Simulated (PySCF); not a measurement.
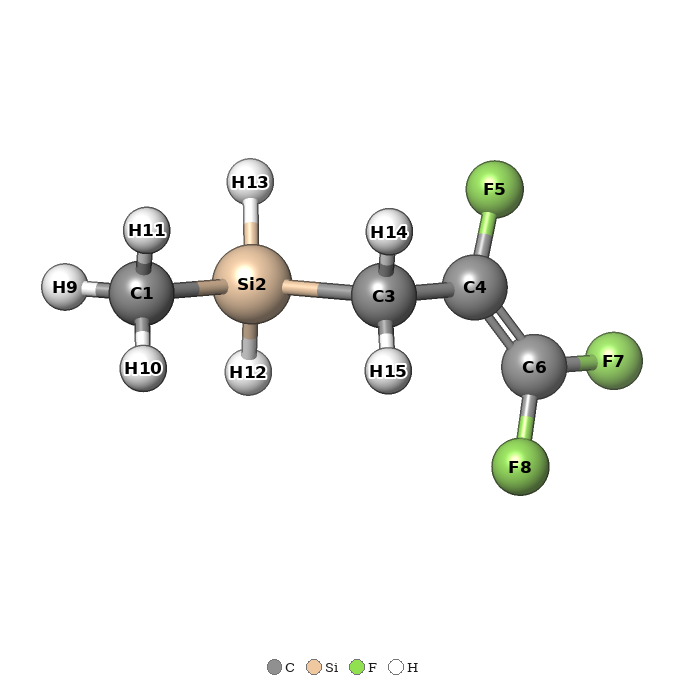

The geometry was computed by an optimisation with GFN2-xTB. No frequency run is at hand to confirm it as a minimum. Properties computed with B3LYP/pcJ-1 indirect spin-spin coupling, non-relativistic, gas phase (PySCF 2.14.0). Isotopes: 13C, 19F, 1H, 29Si.

Give the spin–spin coupling constants of these pairs, with the number of bonds between them: Si2/H14, Si2/C4, Si2/H11, C4/F7, F7/F8, Si2/C6, F5/H14, F5/F8.

| pair | bonds apart | J (Hz) |
| --- | --- | --- |
| Si2, H14 | 2 | 6.4 |
| Si2, C4 | 2 | 7.1 |
| Si2, H11 | 2 | 5.3 |
| C4, F7 | 2 | 13.0 |
| F7, F8 | 2 | 22.0 |
| Si2, C6 | 3 | −5.5 |
| F5, H14 | 3 | 8.5 |
| F5, F8 | 3 | −159.6 |

Density functionals are unreliable for couplings to fluorine, so those rows may be far off.

The geometry is semi-empirical. Around Si such bond lengths and angles can be off by a tenth of an ångström or more and by several degrees, and values that hang on the shape move with them.

Time and hardware: the B3LYP/pcJ-1 indirect spin-spin coupling run behind this (15 atoms in its input) took 2.4 min on one thread of Arm Neoverse V1, with a peak memory of 1.2 GiB. The host was shared, so the time is rough.
